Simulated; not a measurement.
# CdTe: how far functionals differ on the gap

CdTe, cubic, space group F4̄3m (No. 216), with a = 6.559 Å. Every run used the same cell, in the unnamed code. It was relaxed with r²SCAN.

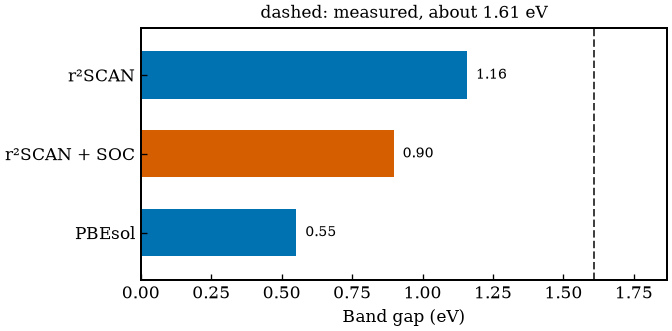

PBEsol gives the smallest gap, 0.55 eV, and r²SCAN the largest, 1.16 eV. Spin–orbit coupling (SOC) lowers the gap of r²SCAN by 0.26 eV. Beside the measured gap of about 1.61 eV, PBEsol lies 66 % too low and r²SCAN 28 % too low. All place the band edges at Γ, so the gap is direct.

Values given without a source come from calculations.

Measured cost of this study's runs, whether or not they are used above (unnamed code, CdTe, 2 atoms, k-mesh 6×6×6, cutoff 500 eV), all on 4 threads of Intel Xeon at 2.50GHz (Skylake/Cascade Lake), shared host:

| run | level | dense mesh | runs | wall time |
| --- | --- | --- | --- | --- |
| SCF | r2SCAN | – | 1 | 4.2 s |
| cell relaxation | r2SCAN | – | 2 | 19 to 21 s each |
| SCF, dense-mesh levels and bands, from a saved state | r2SCAN | 16×16×16 | 1 | 21 s |
| SCF and states at listed k-points, from a saved state | r2SCAN | – | 1 | 14 s |
| SCF | r2SCAN, spin-orbit | – | 1 | 17 s |
| SCF, dense-mesh levels and bands, from a saved state | r2SCAN, spin-orbit | 16×16×16 | 1 | 78 s |
| SCF and states at listed k-points, from a saved state | r2SCAN, spin-orbit | – | 1 | 50 s |

Each time is that of one step. Some steps read the files of earlier runs, which need not all be listed here.
